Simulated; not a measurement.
The calculation's input:

```
crystal:
  periodic: [false, false, false]
  atoms:
    - {symbol: Cl, position_ang: [-2.131944, -1.134783, 0.582040]}
    - {symbol: C, position_ang: [-0.567140, -0.273511, 0.851539]}
    - {symbol: Si, position_ang: [0.486867, 0.236243, -0.695256]}
    - {symbol: F, position_ang: [1.589010, 0.884332, 0.512861]}
    - {symbol: H, position_ang: [-0.813345, 0.615799, 1.432563]}
    - {symbol: H, position_ang: [0.024147, -0.925436, 1.495319]}
    - {symbol: H, position_ang: [0.355815, 1.625407, -1.283836]}
    - {symbol: H, position_ang: [1.599642, -0.663598, -1.190629]}
    - {symbol: H, position_ang: [-0.542952, -0.364455, -1.704700]}
basis:
  gaussian: {orbitals: "def2-TZVPPD.json"}
total_charge: -1
hamiltonian: {xc: pbe0, dispersion: d4}
output: {orbitals: {seedname: orbitals}}
```

Command:

```sh
dft run in.yaml --threads 4 --pin off --events-out ev --progress --plain --max-ram 9574MiB
```

The reactant side of a reaction path; geometry: PBE0-D4/def2-TZVPD.

All numbers below come from an electronic-structure code, RKS PBE0-D4/def2-TZVPPD.

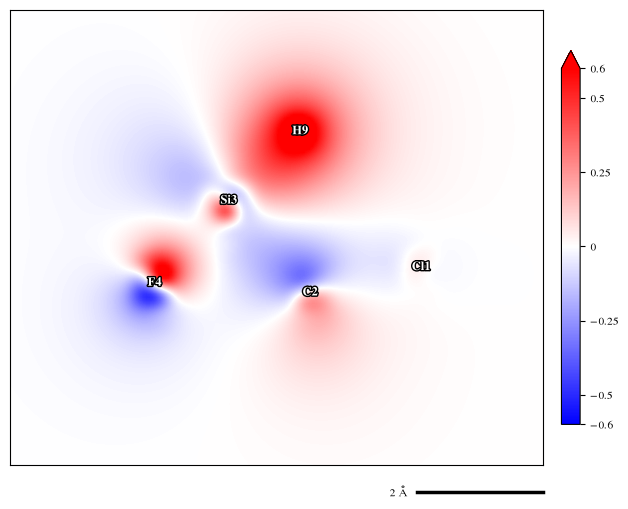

CH5ClFSi (charge −1). The HOMO on the plane of atoms C2, Si3 and H9 (values in Å⁻³ᐟ²; the overall sign is arbitrary).

What is the character of this orbital?

Its weight (Hirshfeld) is mainly on H9 (about 40 %), Si3 (about 30 %), H7 (about 10 %), H8 (about 10 %), F4 (about 10 %) and C2 (about 5 %). Its energy is −1.98 eV.

Run time: the PBE0-D4/def2-TZVPPD run behind this (9 atoms in its input) needed 8 s on 4 threads of Intel Xeon at 2.5 GHz. The host was shared, and the program was a development build.
